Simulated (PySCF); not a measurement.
**Single-point calculation, with input and output: GdB3NH15**

- system: GdB3NH15 (Gd(BH4)3(NH3))
- method: RKS PBE0, Gd lcecp-1-SVP with ECP53, B def2-SVP, H def2-SVP, N def2-SVP; non-relativistic Hamiltonian with a scalar-relativistic core potential; density fitting (PySCF 2.14.0)

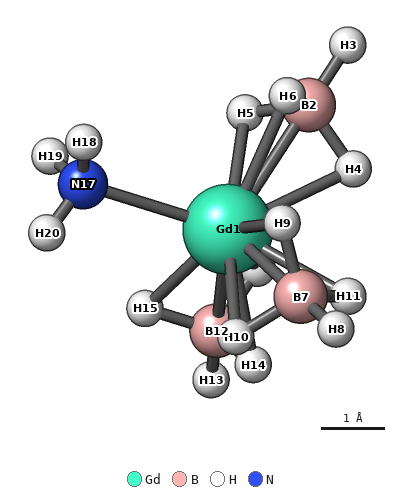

The structure as given in the input (ball-and-stick view, seen at a tilt; atoms are numbered from 1 in the order of the input). Sticks mark near contacts. Bond lengths as drawn: B–Gd 2.49 Å, B–H 1.20 to 1.25 Å, Gd–H 2.38 Å, Gd–N 2.53 Å and H–N 1.02 Å.

## Input
```python
mol = gto.M(atom='''
Gd     0.00000     0.00000     0.00000
B      1.43500     1.43500     1.43500
H      2.12780     2.12780     2.12780
H      1.67610     0.23240     1.67610
H      1.67610     1.67610     0.23240
H      0.23240     1.67610     1.67610
B     -1.43500    -1.43500     1.43500
H     -2.12780    -2.12780     2.12780
H     -1.67610    -0.23240     1.67610
H     -1.67610    -1.67610     0.23240
H     -0.23240    -1.67610     1.67610
B      1.43500    -1.43500    -1.43500
H      2.12780    -2.12780    -2.12780
H      0.71360    -2.15730    -0.71360
H      0.71360    -0.71360    -2.15730
H      2.15730    -0.71360    -0.71360
N     -1.46210     1.46210    -1.46210
H     -2.07530     2.07530    -0.92510
H     -0.92510     2.07530    -2.07530
H     -2.07530     0.92510    -2.07530''',
    basis={'Gd': 'lcecp-1-SVP', 'B': 'def2-SVP', 'H': 'def2-SVP', 'N': 'def2-SVP'},
    ecp={'Gd': 'lcecp-1-SVP'},
    charge=0, spin=0)
mf = dft.RKS(mol, xc='PBE0')
mf.grids.atom_grid = (50, 194)  # f atoms: at least (60, 302), unpruned
mf = mf.density_fit()  # Gd AutoAux, B def2-universal-JKFIT, H def2-universal-JKFIT, N def2-universal-JKFIT
mf.conv_tol = 1e-08; mf.max_cycle = 55
mf.kernel(dm0)
```

The script is an equivalent of the set-up of the self-consistent field. The run itself was carried out by a driver, which started from the orbitals of the step before it where there was one and computed the further properties.

Hardware: 4 threads of Arm Neoverse V1, 24 GiB of memory available, shared host.

Launch command:
```bash
OMP_NUM_THREADS=4 python <driver script>
```

## What the program printed
```
init E= -175.406473611449
  HOMO = -0.334660747592492  LUMO = -0.0838520455856797  gap/eV = 6.82485
cycle= 1 E= -173.946507109987  delta_E= 1.46  |g|= 0.41  |ddm|= 3.73
  HOMO = -0.27513187698299  LUMO = -0.0737114118335711  gap/eV = 5.48093
cycle= 2 E= -173.959023617081  delta_E= -0.0125  |g|= 0.412  |ddm|= 1.03
  HOMO = -0.312597990491638  LUMO = -0.0447843434727417  gap/eV = 7.28758
cycle= 3 E= -174.004539276207  delta_E= -0.0455  |g|= 0.0654  |ddm|= 0.451
  HOMO = -0.320572448876925  LUMO = -0.0449695810753945  gap/eV = 7.49954
cycle= 4 E= -174.005383578607  delta_E= -0.000844  |g|= 0.0197  |ddm|= 0.0776
  HOMO = -0.318706016065162  LUMO = -0.0433158626315947  gap/eV = 7.49375
cycle= 5 E= -174.005489098655  delta_E= -0.000106  |g|= 0.0039  |ddm|= 0.0259
  HOMO = -0.319016964563665  LUMO = -0.0433685272006536  gap/eV = 7.50078
cycle= 6 E= -174.005493002464  delta_E= -3.9e-06  |g|= 0.000675  |ddm|= 0.00437
  HOMO = -0.318992798295524  LUMO = -0.0434385843755479  gap/eV = 7.49821
cycle= 7 E= -174.005493129212  delta_E= -1.27e-07  |g|= 0.000302  |ddm|= 0.00145
  HOMO = -0.31898027397392  LUMO = -0.0434241657588825  gap/eV = 7.49826
cycle= 8 E= -174.005493162242  delta_E= -3.3e-08  |g|= 4.15e-05  |ddm|= 0.000513
  HOMO = -0.318979777535628  LUMO = -0.0434240956312793  gap/eV = 7.49825
cycle= 9 E= -174.005493162793  delta_E= -5.51e-10  |g|= 7.54e-06  |ddm|= 6.68e-05
  HOMO = -0.318980185378221  LUMO = -0.0434242765774964  gap/eV = 7.49826
Extra cycle  E= -174.005493162801  delta_E= -7.28e-12  |g|= 6.26e-06  |ddm|= 1.92e-05
converged SCF energy = -174.005493162801
```

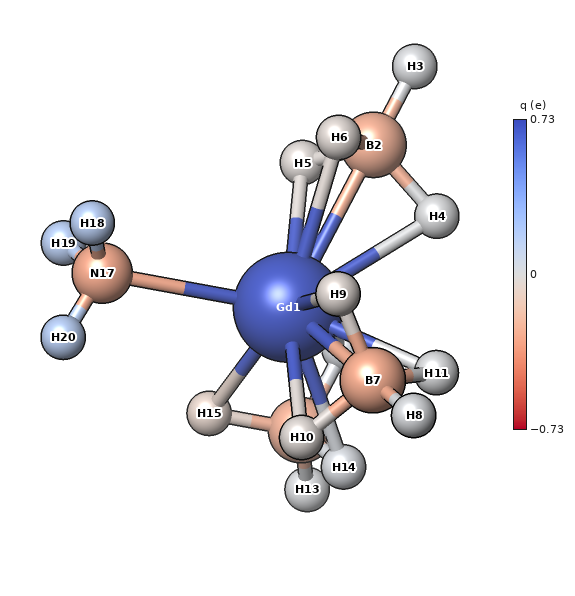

Mulliken charges, as the colour of each atom (ball-and-stick view, seen at a tilt; atoms are numbered from 1 in the order of the input; Mulliken charges depend strongly on the basis). By element: Gd +0.69, B −0.28, H −0.07 to +0.18 and N −0.31 e.

## Summary

```csv
quantity,value
outcome,converged
total energy,−174.005493 hartree
HOMO,−8.68 eV
LUMO,−1.18 eV
dipole moment,9.14 D
wall time,5.7 s (CPU time 23 s)
peak memory,1.2 GiB
```
